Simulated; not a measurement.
# Ge (ordered beta-tin type): the structure under pressure

The task, for Ge (ordered beta-tin type): follow the structure under pressure.

Computed with an electronic-structure code (DFT r2SCAN, scalar-relativistic, plane waves, PAW, unless a step's input says otherwise).

## Step 1: The starting structure

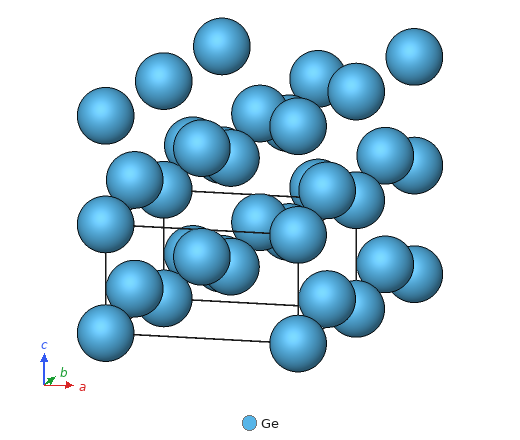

Start, viewed slightly off an axis; germanium blue. 1×2×2 cells are drawn. Atoms on the faces are drawn again on the opposite ones. The cell drawn here is the conventional one.

As a file:

```xyz
2
Lattice="-2.4750 2.4750 1.3600 2.4750 -2.4750 1.3600 2.4750 2.4750 -1.3600" Properties=species:S:1:pos:R:3 pbc="T T T"
Ge    0.0000    0.0000    0.0000
Ge    0.0000    2.4750    0.6800
```

## Step 2: Cell and atoms relaxed at 8 GPa

Input file input.yaml:

```yaml
crystal:
  lattice:
    - [-2.475, 2.475, 1.36]
    - [2.475, -2.475, 1.36]
    - [2.475, 2.475, -1.36]
  atoms:
    - { symbol: Ge, position: [0.0, 0.0, 0.0] }
    - { symbol: Ge, position: [0.75, 0.25, 0.5] }
scf:
  occupations: { method: gaussian, width: 0.05 }
output:
  forces: true
  stress: true
  eigenvalues: true
  write_density: true
  write_potential: true
  elf: true
  volumetric_format: npy
hamiltonian:
  xc: r2scan
basis:
  ecutwfc: 450
kpoints:
  mp_grid: { grid: [20, 20, 20] }
relax:
  f_tol: 0.003
  max_steps: 60
  cell: { stress_tol: 0.02, p_target: 8 }
```

Command:

```
dft run input.yaml --threads 1 --pin off --max-ram 2867MiB --backend cpu --events-out ev --progress --plain --runs-dir out
```

Log:

```text
Warning: basis.ecutwfc = 450 eV is below the records' recommended 500 eV, and the density's cutoff is lower with it unless basis.ecutrho_ratio is high enough to keep the records' density cutoff: compare with a run at a higher cutoff
Engine: dft, x86_64-unknown-linux-gnu
Pseudopotentials: kind: paw
Pseudopotential: Ge, paw, valence charge 14, recommended cutoff 500 eV (meta_gga), Ge.paw
Functional definition: r2SCAN
  parameter k0 = 0.174
  parameter k1 = 0.065
  parameter a1 = 4.9479
  exchange = r2scan_x(k0 = k0, k1 = k1, a1 = a1)
  correlation = r2scan_c
Crystal: 2 atoms, lattice volume = 33.323 Å³
Basis set: ecut = 450 eV, 741 PW (Γ), exchange–correlation on 108×108×108 points (64 copies of the dense FFT grid, shifted against one another)
Bands: 18, of which v1, the nominal top of the filled ones, is band 14 counted from 1 (13 counted from 0)
Symmetry: 16 space group operations
Space group: I41/amd (ITA 141), of the structure as read, at distance tolerance 3.2e-5 Å
k-points: 641 of 8000
Non-local potential: Ge, projectors of the file, l = 0: 2, l = 1: 2, l = 2: 3, l = 3: 1
PAW form: soft (Blöchl's): semilocal exchange-correlation on the pseudo side does not see the compensation charge
PAW frozen core: Ge, regenerated for the run's functional (the file was generated under x = pbe(κ = 0.804, μ = 0.2195149727645171), c = pbe(β = 0.06672455060314922))
PAW one-centre angular grid: Ge, 590 points (default); XC on 160 Gauss nodes
Initial density: superposition of atomic densities (neutral atoms: chi_scale 0, normalization atom), corrected by the library's trained network
Initial wavefunctions: pseudopotential atomic-orbital guess
Functional: x = r2scan, c = r2scan; τ floored in thin density (d = 2e-4 eV/Å³)
SCF iter   1: F=—  HF=-8604.911959 eV  |F-HF|=—  |Δ(HF+E_count)|=         —  Δρ=7.54e-3  dr2=6.28e-3  dr2_τ=3.49e-3  ethr=1.77e-3  ⟨swp⟩=5.5  Hψ=48510  notcnv=0
preconditioner: auto → Kerker (q_TF=auto, 2.650 Å⁻¹)  [metal: Δε(μ)=0.014 eV  Ē_g=25.111 eV  σ=0.050 eV  W_gap=0.16  n_scr=16 (ndim 8)  ℏωp=34.0 eV  f_vac=0.000  D(μ)=0.60/eV (n_scr^D=4)]
SCF iter   2: F=—  HF=-8604.954244 eV  |F-HF|=—  |Δ(HF+E_count)|=   4.23e-2  Δρ=2.74e-3  dr2=1.31e-3  dr2_τ=2.94e-5  ethr=2.24e-5  ⟨swp⟩=2.0  Hψ=28072  notcnv=0  defer=132
SCF iter   3: F=—  HF=-8604.954979 eV  |F-HF|=—  |Δ(HF+E_count)|=   7.35e-4  Δρ=1.96e-3  dr2=7.62e-4  dr2_τ=8.19e-6  ethr=4.68e-6  ⟨swp⟩=2.0  Hψ=14053  notcnv=0  defer=132
SCF iter   4: F=—  HF=-8604.955524 eV  |F-HF|=—  |Δ(HF+E_count)|=   5.44e-4  Δρ=3.65e-4  dr2=2.29e-5  dr2_τ=2.93e-7  ethr=2.72e-6  ⟨swp⟩=2.0  Hψ=13979  notcnv=0  defer=132
SCF iter   5: F=—  HF=-8604.955531 eV  |F-HF|=—  |Δ(HF+E_count)|=   7.45e-6  Δρ=1.05e-4  dr2=3.91e-6  dr2_τ=3.54e-8  ethr=8.18e-8  ⟨swp⟩=2.7  Hψ=20242  notcnv=0  defer=132
SCF iter   6: F=-8604.955534 eV  HF=-8604.955534 eV  |F-HF|=1.63e-8  |Δ(HF+E_count)|=   2.73e-6  Δρ=1.13e-5  dr2=2.07e-8  dr2_τ=2.86e-10  ethr=3.57e-10  ⟨swp⟩=6.7  Hψ=69098  notcnv=0
SCF 1 converged in 6 iterations: F = -8604.955534 eV  dr2 = 2.07e-8
relax step   1: F+E_penalty+E_count = -8604.95553376 eV  Δ(F+E_penalty+E_count) = +0.000e0 eV  max|allowed force component| = 6.939e-18 eV/Å  Δτ_max = 0.0000 Å  P = +11.428 GPa  Ω = 33.323 Å³  (6 SCF iters, dr2 threshold 1.00e-7 eV, accepted)
Crystal: 2 atoms, lattice volume = 34.569 Å³
Basis set: ecut = 450 eV, 765 PW (Γ), exchange–correlation on 108×108×108 points (64 copies of the dense FFT grid, shifted against one another)
Initial density: handed on by an earlier stage of this run
Initial wavefunctions: those handed on with the density
iter 1 solved again at ethr=5.47e-7 eV; its pass at ethr=3.10e-3 eV (dr2=1.53e-4 eV) is discarded
SCF iter   1: F=—  HF=-8605.012229 eV  |F-HF|=—  |Δ(HF+E_count)|=         —  Δρ=9.78e-4  dr2=1.57e-4  dr2_τ=2.87e-3  ethr=5.47e-7  ⟨swp⟩=2.4  Hψ=72190  notcnv=0
preconditioner: auto → Kerker (q_TF=auto, 2.634 Å⁻¹)  [metal: Δε(μ)=0.013 eV  Ē_g=24.743 eV  σ=0.050 eV  W_gap=0.14  n_scr=16 (ndim 8)  ℏωp=33.4 eV  f_vac=0.000  D(μ)=0.62/eV (n_scr^D=4)]
SCF iter   2: F=—  HF=-8605.026334 eV  |F-HF|=—  |Δ(HF+E_count)|=   1.41e-2  Δρ=9.49e-4  dr2=1.88e-4  dr2_τ=1.61e-6  ethr=5.47e-7  ⟨swp⟩=2.1  Hψ=23150  notcnv=0
SCF iter   3: F=—  HF=-8605.026466 eV  |F-HF|=—  |Δ(HF+E_count)|=   1.32e-4  Δρ=5.98e-4  dr2=8.11e-5  dr2_τ=6.89e-7  ethr=5.47e-7  ⟨swp⟩=1.0  Hψ=11538  notcnv=0
SCF iter   4: F=—  HF=-8605.026532 eV  |F-HF|=—  |Δ(HF+E_count)|=   6.62e-5  Δρ=1.26e-4  dr2=4.04e-6  dr2_τ=5.96e-8  ethr=2.90e-7  ⟨swp⟩=2.0  Hψ=14106  notcnv=0
SCF iter   5: F=—  HF=-8605.026531 eV  |F-HF|=—  |Δ(HF+E_count)|=   9.05e-7  Δρ=9.26e-5  dr2=2.66e-6  dr2_τ=2.20e-8  ethr=1.44e-8  ⟨swp⟩=2.0  Hψ=17948  notcnv=0
SCF iter   6: F=—  HF=-8605.026533 eV  |F-HF|=—  |Δ(HF+E_count)|=   1.58e-6  Δρ=2.68e-5  dr2=2.35e-7  dr2_τ=2.37e-9  ethr=9.51e-9  ⟨swp⟩=2.0  Hψ=14069  notcnv=0
SCF iter   7: F=-8605.026533 eV  HF=-8605.026533 eV  |F-HF|=4.06e-8  |Δ(HF+E_count)|=   1.30e-7  Δρ=1.52e-5  dr2=6.39e-8  dr2_τ=5.10e-10  ethr=7.14e-10  ⟨swp⟩=7.0  Hψ=60246  notcnv=0
SCF 2 converged in 7 iterations: F = -8605.026533 eV  dr2 = 6.39e-8
relax step   2: F+E_penalty+E_count = -8605.02653294 eV  Δ(F+E_penalty+E_count) = -7.100e-2 eV  max|allowed force component| = 1.388e-17 eV/Å  Δτ_max = 0.0000 Å  P = +7.153 GPa  Ω = 34.569 Å³  energy of the carried Pulay correction = -6.191e-4 eV  (7 SCF iters, dr2 threshold 2.00e-7 eV, accepted)
Crystal: 2 atoms, lattice volume = 34.312 Å³
Basis set: ecut = 450 eV, 749 PW (Γ), exchange–correlation on 108×108×108 points (64 copies of the dense FFT grid, shifted against one another)
iter 1 solved again at ethr=8.33e-8 eV; its pass at ethr=3.10e-3 eV (dr2=2.33e-5 eV) is discarded
SCF iter   1: F=—  HF=-8605.014023 eV  |F-HF|=—  |Δ(HF+E_count)|=         —  Δρ=1.86e-4  dr2=6.71e-6  dr2_τ=1.17e-4  ethr=8.33e-8  ⟨swp⟩=2.0  Hψ=61986  notcnv=0
preconditioner: auto → Kerker (q_TF=auto, 2.637 Å⁻¹)  [metal: Δε(μ)=0.003 eV  Ē_g=24.780 eV  σ=0.050 eV  W_gap=0.03  n_scr=16 (ndim 8)  ℏωp=33.5 eV  f_vac=0.000  D(μ)=0.60/eV (n_scr^D=0)]
SCF iter   2: F=—  HF=-8605.014545 eV  |F-HF|=—  |Δ(HF+E_count)|=   5.21e-4  Δρ=1.79e-4  dr2=6.84e-6  dr2_τ=5.90e-8  ethr=2.40e-8  ⟨swp⟩=2.1  Hψ=20631  notcnv=0
SCF iter   3: F=—  HF=-8605.014550 eV  |F-HF|=—  |Δ(HF+E_count)|=   5.46e-6  Δρ=1.02e-4  dr2=2.41e-6  dr2_τ=2.53e-8  ethr=2.40e-8  ⟨swp⟩=2.0  Hψ=20376  notcnv=0
SCF iter   4: F=-8605.014552 eV  HF=-8605.014552 eV  |F-HF|=4.76e-8  |Δ(HF+E_count)|=   1.93e-6  Δρ=1.97e-5  dr2=7.72e-8  dr2_τ=1.74e-9  ethr=7.14e-10  ⟨swp⟩=5.6  Hψ=68180  notcnv=0
SCF 3 converged in 4 iterations: F = -8605.014552 eV  dr2 = 7.72e-8
relax step   3: F+E_penalty+E_count = -8605.01455200 eV  Δ(F+E_penalty+E_count) = +1.198e-2 eV  max|allowed force component| = 1.735e-18 eV/Å  Δτ_max = 0.0000 Å  P = +7.969 GPa  Ω = 34.312 Å³  energy of the carried Pulay correction = -4.943e-4 eV  (4 SCF iters, dr2 threshold 2.00e-7 eV, accepted)
Crystal: 2 atoms, lattice volume = 34.297 Å³
iter 1 solved again at ethr=3.44e-9 eV; its pass at ethr=3.10e-3 eV (dr2=9.63e-7 eV) is discarded
SCF iter   1: F=—  HF=-8605.013840 eV  |F-HF|=—  |Δ(HF+E_count)|=         —  Δρ=4.23e-5  dr2=7.40e-7  dr2_τ=9.46e-7  ethr=3.44e-9  ⟨swp⟩=2.0  Hψ=61950  notcnv=0
preconditioner: auto → Kerker (q_TF=auto, 2.638 Å⁻¹)  [metal: Δε(μ)=0.013 eV  Ē_g=24.783 eV  σ=0.050 eV  W_gap=0.15  n_scr=16 (ndim 8)  ℏωp=33.6 eV  f_vac=0.000  D(μ)=0.58/eV (n_scr^D=0)]
SCF iter   2: F=—  HF=-8605.013843 eV  |F-HF|=—  |Δ(HF+E_count)|=   2.88e-6  Δρ=2.68e-5  dr2=3.00e-7  dr2_τ=9.12e-10  ethr=2.64e-9  ⟨swp⟩=2.0  Hψ=14278  notcnv=0
SCF iter   3: F=—  HF=-8605.013843 eV  |F-HF|=—  |Δ(HF+E_count)|=   1.34e-8  Δρ=1.03e-5  dr2=4.24e-8  dr2_τ=3.80e-10  ethr=1.07e-9  ⟨swp⟩=1.9  Hψ=13621  notcnv=0
SCF iter   4: F=-8605.013843 eV  HF=-8605.013843 eV  |F-HF|=1.25e-9  |Δ(HF+E_count)|=  2.07e-10  Δρ=2.58e-6  dr2=2.09e-9  dr2_τ=3.06e-11  ethr=1.46e-10  ⟨swp⟩=6.6  Hψ=59389  notcnv=0
SCF 4 converged in 4 iterations: F = -8605.013843 eV  dr2 = 2.09e-9
relax step   4: F+E_penalty+E_count = -8605.01384260 eV  Δ(F+E_penalty+E_count) = +7.094e-4 eV  max|allowed force component| = 1.735e-18 eV/Å  Δτ_max = 0.0000 Å  P = +8.013 GPa  Ω = 34.297 Å³  energy of the carried Pulay correction = -4.873e-4 eV  (4 SCF iters, dr2 threshold 4.08e-8 eV, accepted)
Crystal: 2 atoms, lattice volume = 34.300 Å³
iter 1 solved again at ethr=2.72e-9 eV; its pass at ethr=3.10e-3 eV (dr2=7.62e-7 eV) is discarded
SCF iter   1: F=—  HF=-8605.013989 eV  |F-HF|=—  |Δ(HF+E_count)|=         —  Δρ=4.13e-5  dr2=6.85e-7  dr2_τ=6.51e-7  ethr=2.72e-9  ⟨swp⟩=2.0  Hψ=61945  notcnv=0
preconditioner: auto → Kerker (q_TF=auto, 2.638 Å⁻¹)  [metal: Δε(μ)=0.014 eV  Ē_g=24.783 eV  σ=0.050 eV  W_gap=0.15  n_scr=16 (ndim 8)  ℏωp=33.5 eV  f_vac=0.000  D(μ)=0.56/eV (n_scr^D=0)]
SCF iter   2: F=—  HF=-8605.013990 eV  |F-HF|=—  |Δ(HF+E_count)|=   1.27e-6  Δρ=2.57e-5  dr2=2.52e-7  dr2_τ=5.74e-10  ethr=2.45e-9  ⟨swp⟩=2.0  Hψ=14109  notcnv=0
SCF iter   3: F=—  HF=-8605.013990 eV  |F-HF|=—  |Δ(HF+E_count)|=   4.53e-8  Δρ=5.72e-6  dr2=1.42e-8  dr2_τ=2.48e-10  ethr=9.01e-10  ⟨swp⟩=1.6  Hψ=12641  notcnv=0
SCF iter   4: F=-8605.013990 eV  HF=-8605.013990 eV  |F-HF|=1.73e-9  |Δ(HF+E_count)|=   1.00e-9  Δρ=2.49e-6  dr2=2.18e-9  dr2_τ=2.18e-11  ethr=1.37e-11  ⟨swp⟩=6.0  Hψ=52923  notcnv=0
SCF 5 converged in 4 iterations: F = -8605.013990 eV  dr2 = 2.18e-9
relax step   5: F+E_penalty+E_count = -8605.01398992 eV  Δ(F+E_penalty+E_count) = -1.473e-4 eV  max|allowed force component| = 3.469e-18 eV/Å  Δτ_max = 0.0000 Å  P = +8.000 GPa  Ω = 34.300 Å³  energy of the carried Pulay correction = -4.888e-4 eV  (4 SCF iters, dr2 threshold 3.85e-9 eV, accepted)
Initial wavefunctions: pseudopotential atomic-orbital guess (no wavefunctions were taken with the density)
iter 1 solved again at ethr=7.57e-8 eV; its pass at ethr=3.10e-3 eV (dr2=2.12e-5 eV) is discarded
SCF iter   1: F=—  HF=-8605.013389 eV  |F-HF|=—  |Δ(HF+E_count)|=         —  Δρ=6.36e-4  dr2=2.87e-6  dr2_τ=2.04e-7  ethr=7.57e-8  ⟨swp⟩=3.0  Hψ=76832  notcnv=0
SCF iter   2: F=—  HF=-8605.014166 eV  |F-HF|=—  |Δ(HF+E_count)|=   7.77e-4  Δρ=3.24e-4  dr2=8.39e-7  dr2_τ=4.92e-6  ethr=1.03e-8  ⟨swp⟩=2.0  Hψ=20353  notcnv=0
SCF iter   3: F=—  HF=-8605.014461 eV  |F-HF|=—  |Δ(HF+E_count)|=   2.95e-4  Δρ=5.29e-5  dr2=2.83e-8  dr2_τ=1.31e-7  ethr=3.00e-9  ⟨swp⟩=2.6  Hψ=17760  notcnv=0
SCF iter   4: F=—  HF=-8605.014469 eV  |F-HF|=—  |Δ(HF+E_count)|=   8.36e-6  Δρ=6.96e-6  dr2=9.14e-9  dr2_τ=2.73e-10  ethr=1.01e-10  ⟨swp⟩=2.0  Hψ=20545  notcnv=0
SCF iter   5: F=—  HF=-8605.014469 eV  |F-HF|=—  |Δ(HF+E_count)|=   1.98e-8  Δρ=1.37e-6  dr2=4.18e-10  dr2_τ=4.21e-11  ethr=3.27e-11  ⟨swp⟩=2.0  Hψ=14124  notcnv=0
SCF iter   6: F=—  HF=-8605.014469 eV  |F-HF|=—  |Δ(HF+E_count)|=   2.84e-9  Δρ=3.85e-7  dr2=5.42e-11  dr2_τ=9.75e-13  ethr=1.49e-12  ⟨swp⟩=2.0  Hψ=14124  notcnv=0
SCF iter   7: F=-8605.014469 eV  HF=-8605.014469 eV  |F-HF|=0.00e0  |Δ(HF+E_count)|=  7.09e-11  Δρ=4.50e-8  dr2=2.73e-13  dr2_τ=1.86e-14  ethr=1.00e-12  ⟨swp⟩=3.9  Hψ=47611  notcnv=0
SCF 6 converged in 7 iterations: F = -8605.014469 eV  dr2 = 2.73e-13
relax step   6: F+E_penalty+E_count = -8605.01446931 eV  Δ(F+E_penalty+E_count) = -4.794e-4 eV  max|allowed force component| = 2.082e-17 eV/Å  Δτ_max = 0.0000 Å  P = +7.995 GPa  Ω = 34.300 Å³  stress off target by 6.66e-3 GPa  SCF on the basis re-selected at this cell (its energy is not comparable with the rows above)  (7 SCF iters)
basis re-selected at this cell: Δ(F+E_penalty+E_count) = -4.794e-4 eV, ΔP = -0.005 GPa vs the last step (what re-selecting the basis moved, of the pressure what is left beyond the Pulay correction that the steps carried, after the strain that the cell walked since its last selection, with what the two solves' SCF thresholds leave and, on support functions, any second-order correction that the steps lacked; it is no measure of the basis error at this ecutwfc). This SCF's stress stands 6.66e-3 GPa from its target on what of the cell is left free (relax.cell.stress_tol is 2.00e-2 GPa) and its largest allowed force component is 2.08e-17 eV/Å (relax.f_tol is 3.00e-3 eV/Å): within both
SCF converged after 7 iterations
Free energy (F): -8605.014469 eV
Harris-Foulkes:  -8605.014469 eV  (|F-HF|=0.00e0)
Internal energy: -8605.013764 eV  (E = F + TS)
E sigma→0 (E₀):  -8605.014117 eV
Entropy (-TS):   -0.000705 eV (-0.353 meV/atom)
Fermi energy:    12.340519 eV
--- Per-component energies (eV) ---
  E_band       = -208.900587
  E_kinetic    = 223.856079
  E_local      = -4167.365024  (includes V_loc(G=0)·N_el)
  E_nonlocal   = 836.812040
  E_hartree    = 1836.027221
  E_xc         = -139.595624
  E_vxc        = -137.957923  (∫ρ·V_xc dr)
  E_paw        = -4064.488445  (= ΣΔE_a)
  E_vpaw       = -644.108575  (= ΣTr[D̂ρ^β])
  E_aug_tail   = 0.000007  (compensation charges beyond the density's cutoff)
  E_vtau       = 7.808352  (kinetic-family band-sum trace: ∫τ·v_τ [+ j·A + Jᵃ·Aᵃ] dr)
  E_ewald      = -3128.088487
  E_core_change = -2.171532  (= ΣΔE_core)
  E_smearing   = -0.000705  (= −TS)
  E_closure    = 0.000000  (closes the sum)
  Σ components = -8605.014469   (vs F -8605.014469, Δ=0.00e0)
--- Forces (eV/Å), atoms counted from 1 ---
  atom   1  Ge    -0.00000000    -0.00000000     0.00000000
  atom   2  Ge    -0.00000000    -0.00000000     0.00000000
  max |Σ_I F_I| component: 9.71e-17 eV/Å
--- Stress (GPa, compression-positive) ---
        7.993338       0.000000       0.000000
        0.000000       7.993338      -0.000000
        0.000000       0.000000       7.999253
  P = ⅓ Tr σ = 7.9953 GPa (79.953 kbar)
--- Band table (eV; the first three rows and the last of 641) ---
  k-point 0: bands = ["-13.2121", "-13.1377", "-13.1132", "-13.1000", "-12.9663", "-12.9663", "-12.9580", "-12.9580", "-12.8695", "-12.7878", "-2.3351", "8.6727", "9.6035", "9.6035", "15.9372", "21.0023", "21.0023", "21.2840"]
  k-point 1: bands = ["-13.2103", "-13.1382", "-13.1115", "-13.1011", "-12.9672", "-12.9653", "-12.9574", "-12.9573", "-12.8706", "-12.7897", "-2.3040", "8.1271", "9.6379", "10.0760", "16.0972", "20.4076", "20.8361", "21.5026"]
  k-point 2: bands = ["-13.2051", "-13.1395", "-13.1066", "-13.1043", "-12.9697", "-12.9623", "-12.9557", "-12.9552", "-12.8739", "-12.7952", "-2.2104", "7.2519", "9.7411", "10.7389", "16.5700", "19.5562", "20.3880", "21.4041"]
  k-point 640: bands = ["-13.1486", "-13.1486", "-12.9963", "-12.9963", "-12.9674", "-12.9674", "-12.9627", "-12.9627", "-12.9532", "-12.9532", "2.8579", "2.8579", "5.6165", "5.6165", "18.8675", "18.8675", "25.1643", "25.1643"]
--- Relaxed structure (5 steps of the walk, 5 accepted, 1 SCFs on fresh bases) ---
  F+E_penalty+E_count = -8605.01446931 eV   max|allowed force component| = 2.082e-17 eV/Å   (the final SCF, on the basis selected at the relaxed cell)
  cell:  # Å, volume = 34.3000 Å³
    - [-2.497942877525814, 2.497942877525814, 1.3742590292669528]
    - [2.497942877525814, -2.497942877525814, 1.3742590292669528]
    - [2.497942877525814, 2.497942877525814, -1.3742590292669528]
  atoms:
    - { symbol: Ge, position: [-3.8907675644186577e-35, 1.0942783774927476e-35, -2.79648918692591e-35] }
    - { symbol: Ge, position: [0.75, 0.24999999999999992, 0.49999999999999994] }
```

It took 3.3 min on 1 thread of Intel Xeon at 2.30GHz, shared host; peak memory 0.75 GiB.

The steps of the relaxation:

```csv
step,E - E(step 1) (eV/cell),largest force component (eV/Å),pressure (GPa),volume (Å³)
1,0.0000,0.0000,11.43,33.32
2,-0.0710,0.0000,7.15,34.57
3,-0.0590,0.0000,7.97,34.31
4,-0.0583,0.0000,8.01,34.30
5,-0.0585,0.0000,8.00,34.30
6,-0.0589,0.0000,8.00,34.30
```

Step 1 is the start. Step 6 repeats the geometry before it on a plane-wave basis chosen anew for that cell, so its energy need not be comparable with the rows above. The cutoff lies under the recommended one, as the log warns, so the cell and pressures carry a basis error.

Lengths and angles in the start's conventional setting:

«Before» is this run's own start.

|  | before | after | change |
| --- | --- | --- | --- |
| a (Å) | 4.950 | 4.996 | +0.9 % |
| b (Å) | 4.950 | 4.996 | +0.9 % |
| c (Å) | 2.720 | 2.749 | +1.0 % |
| volume (Å³/atom) | 16.66 | 17.15 | +2.9 % |
| shortest distance (Å) | 2.567 | 2.591 | +0.9 % |
| space group (0.01 Å) | I4_1/amd | I4_1/amd | same |

Forces and stress were held to the start's 16 operations: a distortion of lower symmetry was not tested.

The maps below are laid out on this run's own conventional cell (a, b, c = 4.996, 4.996, 2.749 Å).

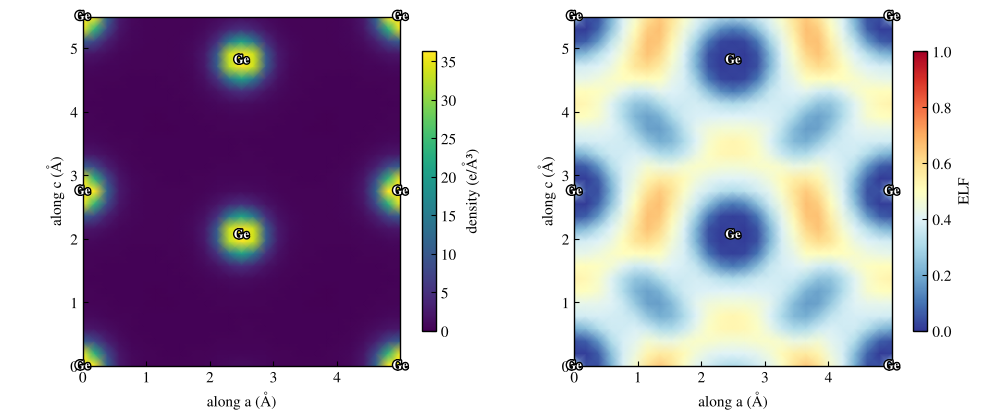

Density (left) and ELF (right) in a lattice plane of the grid's cell (edges 5.00 and 2.75 Å, at 0.000 of the third edge), which holds Ge. Only atoms in the plane are labelled; the density scale stops at 36.29 e/Å³. Both are smooth fields of the valence electrons: close to the nuclei they are not physical.

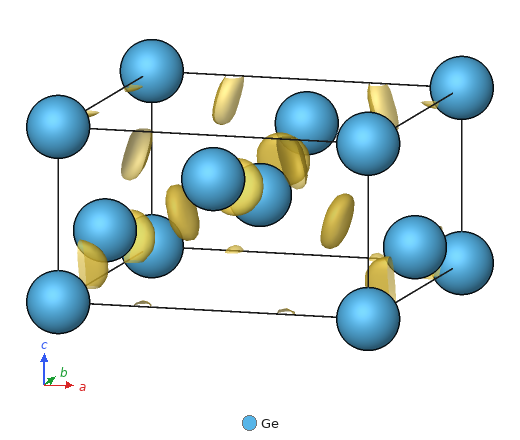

Surface of ELF = 0.61, drawn in one cell.

The highest ELF values outside the cores: 0.67 on the Ge–Ge line, 1.3 Å from Ge.

(Part 1 of 3 ends here.)
